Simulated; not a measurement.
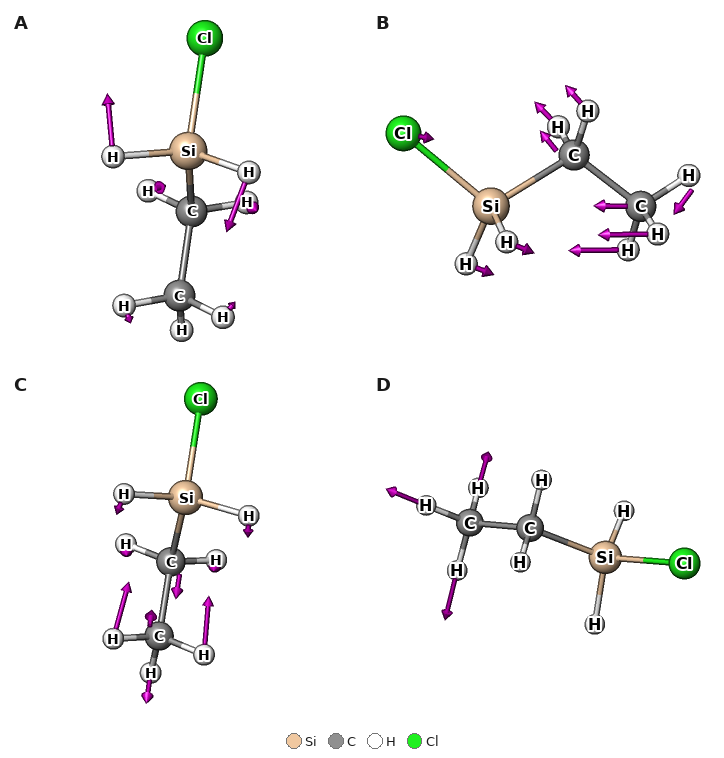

4 normal modes of one molecule or complex, as arrows. Harmonic vibrations computed with RKS PBE0-D4/def2-TZVP at a stationary point of the same level.

Match the panels to the wavenumbers 273 cm⁻¹, 667 cm⁻¹, 1042 cm⁻¹, 3046 cm⁻¹.

A: 667 cm⁻¹, Cl–Si–H bending
B: 273 cm⁻¹
C: 1042 cm⁻¹
D: 3046 cm⁻¹, in-phase stretching of 3 C–H bonds

Timing: the PBE0-D4/def2-TZVP vibrational analysis behind this (11 atoms in its input) took 1.8 min (wall time) on 4 threads of Arm Neoverse V2. The host was shared, and the program was a development build.
